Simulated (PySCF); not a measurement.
## Atomic calculation for Ca

Ca, configuration 1s2 2s2 2p6 3s2 3p6 4s2, multiplicity 1. Computed at this level: unrestricted B3LYP, aug-cc-pwCVQZ-X2C, spin-free X2C-1e, Gaussian nucleus (PySCF).

### Summary

- outcome: converged
- total energy: −680.489449 hartree
- SCF iterations: 5
- hardware: 1 CPU thread, shared host
- CPU time: 5.2 s (integrals apart)

### The input
```python
from pyscf import gto, scf, dft, mp, cc
import basis_set_exchange as bse
mol = gto.M(atom="Ca 0 0 0", charge=0, spin=0, symmetry="D2h",
            basis=gto.basis.parse(bse.get_basis("aug-cc-pwCVQZ-X2C", elements=["Ca"], fmt="nwchem")),
            nucmod="G")
mf = dft.UKS(mol, xc="B3LYP").sfx2c1e()
mf.irrep_nelec = {'Ag': (4, 4), 'B1u': (2, 2), 'B2u': (2, 2), 'B3u': (2, 2)}
mf.kernel()
```

The script is an equivalent of what the driver set up; the driver started from orbitals of its own, so the log can be shorter than this script's would be, and it computed the properties (radii, ⟨L²⟩, response) afterwards. It held the occupations shell by shell, which the script's counts by irreducible representation don't always enforce.

### Log (extracts)
```
damping factor = 0
level_shift factor = 0
DIIS = <class 'pyscf.scf.diis.CDIIS'>
diis_start_cycle = 1
diis_space = 10
diis_damp = 0
SCF conv_tol = 1e-09
SCF conv_tol_grad = None
number electrons alpha = 10  beta = 10
XC functionals = B3LYP
    P. J. Stephens, F. J. Devlin, C. F. Chabalowski, and M. J. Frisch.,  J. Phys. Chem. 98, 11623 (1994)
cycle= 1 E= -680.489276012291  delta_E= -0.00967  |g|= 0.0221  |ddm|= 1.38
cycle= 2 E= -680.489398012466  delta_E= -0.000122  |g|= 0.0154  |ddm|= 0.192
cycle= 3 E= -680.489448371671  delta_E= -5.04e-05  |g|= 0.000831  |ddm|= 0.0494
cycle= 4 E= -680.489448601654  delta_E= -2.3e-07  |g|= 5.45e-05  |ddm|= 0.00502
cycle= 5 E= -680.489448602648  delta_E= -9.94e-10  |g|= 1.37e-06  |ddm|= 0.00032
converged SCF energy = -680.489448602648  <S^2> = 3.5527137e-15  2S+1 = 1
```

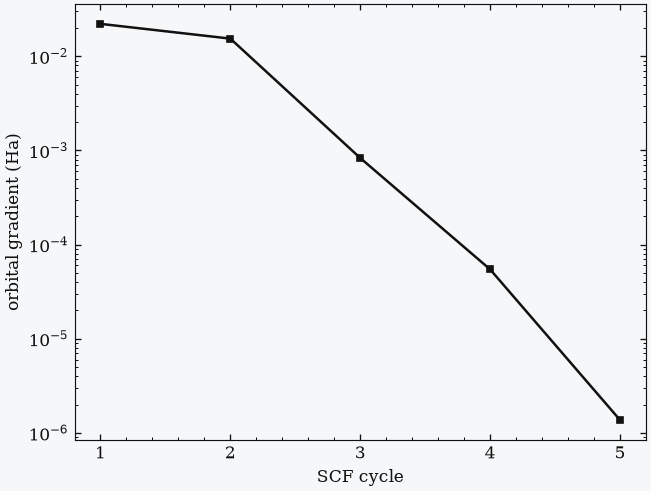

Fig. 1: Convergence: orbital gradient against the SCF cycle. The residual falls at every step. It goes from 0.022 to 1.4×10⁻⁶ in 5 steps.

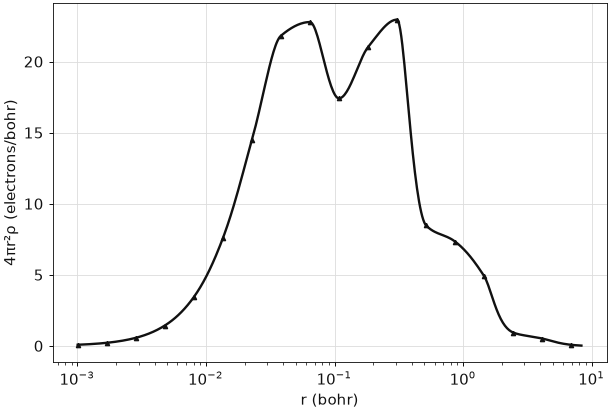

Fig. 2: Spherically averaged radial density 4πr²ρ of the mean field; markers are the stored points, which are sparse, and the line is a monotone interpolation between them. The largest stored value is 23.0 electrons/bohr at r = 0.31 bohr. Root-mean-square radii of the shells: 1s 0.0889, 2p 0.364, 2s 0.396, 3s 1.24, 3p 1.38, 4s 4.30 bohr.
